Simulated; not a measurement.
## What a change does: single-point calculation on CH₈Ge₂

System: CH₈Ge₂ ((H3Ge)2CH2).
Method of the first run: RKS r2SCAN-D4/def2-TZVP.

The geometry comes from this level: r2SCAN-D4/def2-SVP. Text and figures count atoms from 1; the logs count them from 0 in places.

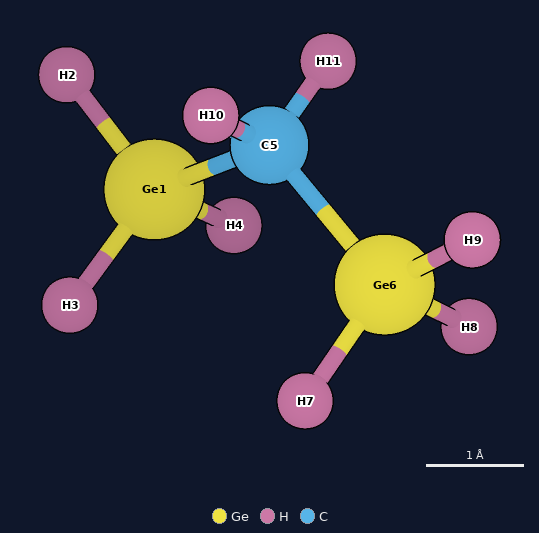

Fig. 1: The input geometry (ball-and-stick view, seen at an oblique angle; atoms are numbered from 1 in the order of the input). Sticks mark near contacts. Bond lengths as drawn: C–Ge 1.96 Å, C–H 1.10 Å and Ge–H 1.54 Å.

### Input file, the first run
```yaml
crystal:
  periodic: [false, false, false]
  atoms:
    - {symbol: Ge, position_ang: [-0.951858, -1.308270, 0.388819]}
    - {symbol: H, position_ang: [-1.611790, -1.817939, 1.681594]}
    - {symbol: H, position_ang: [0.011049, -2.385554, -0.136913]}
    - {symbol: H, position_ang: [-2.043956, -1.064109, -0.665490]}
    - {symbol: C, position_ang: [0.027050, 0.352559, 0.729783]}
    - {symbol: Ge, position_ang: [0.935173, 1.090322, -0.839897]}
    - {symbol: H, position_ang: [1.969337, 0.082215, -1.367232]}
    - {symbol: H, position_ang: [-0.088291, 1.375955, -1.951228]}
    - {symbol: H, position_ang: [1.655617, 2.400316, -0.477386]}
    - {symbol: H, position_ang: [0.775282, 0.168692, 1.518510]}
    - {symbol: H, position_ang: [-0.677611, 1.105802, 1.119449]}
basis:
  gaussian: {orbitals: def2-TZVP, initial_orbitals: start.molden}
hamiltonian: {xc: r2scan, dispersion: d4}
scf: {omitted_lower_state_checks: [starts]}
output: {orbitals: {seedname: orbitals}}
```

Launched with:
```bash
dft run in.yaml --threads 4 --pin off --events-out ev --progress --plain --max-ram 3916MiB
```

Hardware: 4 threads of Arm Neoverse V1, 23 GiB of memory available, shared host.

### Output (the first run)
```
Functional definition: r2SCAN
  parameter k0 = 0.174
  parameter k1 = 0.065
  parameter a1 = 4.9479
  exchange = r2scan_x(k0 = k0, k1 = k1, a1 = a1)
  correlation = r2scan_c
these checks for a lower state are left out or cut short: starts
1248 factors; their error is unknown
mean field evaluation 1: about -114202.7581 eV, gradient 8.2e0 eV
mean field evaluation 2: about -114202.8035 eV, gradient 6.3e-2 eV
mean field evaluation 4: about -114202.7798 eV, gradient 7.1e-5 eV
mean field -114202.77980255 eV, -4196.8747483193 hartree, gradient 2.3e-5 eV, S^2 0.000000; 0 other end points of the search recorded, 0 dependent functions left out
reference -114202.77981552 eV, -4196.8747487960 hartree; 39, 39 occupied and 136, 136 virtual orbitals, 1248 factors
Total energy: -114202.83131331 eV, -4196.8766413049 hartree
Checks for a lower state left out: starts
```

The second run used a changed input.

### The two runs side by side

| quantity | the first run | the second run |
| --- | --- | --- |
| outcome | converged | converged |
| total energy (hartree) | −4196.876641 | −4196.877514 |
| HOMO (eV) | −7.57 | −7.56 |
| LUMO (eV) | 0.06 | −0.16 |
| basis functions | 175 | 217 |
| wall time (shared host) | 3.6 s | 5.5 s |

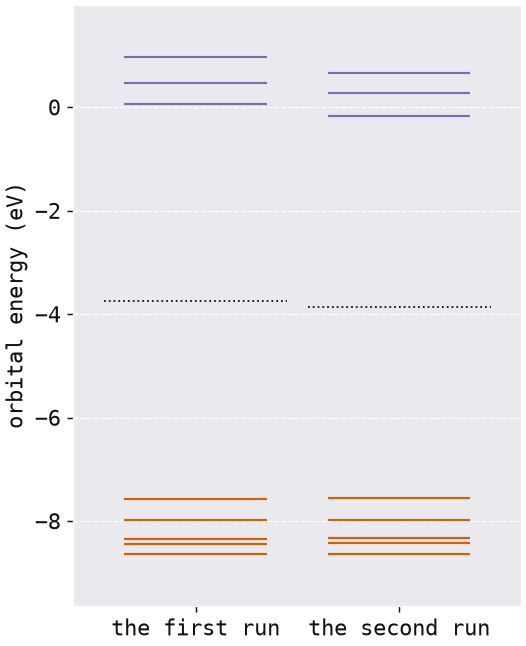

Fig. 2: The five highest filled and three lowest empty orbital energies of the two runs; the dotted lines part filled from empty levels. The HOMO–LUMO gap is 7.63 eV in the first run and 7.39 eV in the second run.

Which change of the input explains these differences?

The change (lines with − go, lines with + come):
```diff
-  gaussian: {orbitals: def2-TZVP, initial_orbitals: start.molden}
+  gaussian: {orbitals: def2-TZVPD, initial_orbitals: start.molden}
```

The total energy of the second run is 0.5 kcal/mol lower, which measures the change of settings and not a stability. The LUMO goes from 0.06 to −0.16 eV. Diffuse functions give room to the loosely bound empty orbitals, which lowers the LUMO. The basis functions go from 175 to 217. On the same kind of shared host the second run took about 1.5 times as long.

### Output (the second run)
```
Functional definition: r2SCAN
  parameter k0 = 0.174
  parameter k1 = 0.065
  parameter a1 = 4.9479
  exchange = r2scan_x(k0 = k0, k1 = k1, a1 = a1)
  correlation = r2scan_c
these checks for a lower state are left out or cut short: starts
1328 factors; their error is unknown
mean field evaluation 1: about -114202.7493 eV, gradient 1.1e1 eV
mean field evaluation 2: about -114202.8183 eV, gradient 1.0e-1 eV
mean field evaluation 4: about -114202.8035 eV, gradient 1.3e-4 eV
mean field -114202.80354035 eV, -4196.8756206674 hartree, gradient 8.3e-6 eV, S^2 0.000000; 0 other end points of the search recorded, 0 dependent functions left out
reference -114202.80355440 eV, -4196.8756211839 hartree; 39, 39 occupied and 178, 178 virtual orbitals, 1328 factors
Total energy: -114202.85505219 eV, -4196.8775136927 hartree
Checks for a lower state left out: starts
```
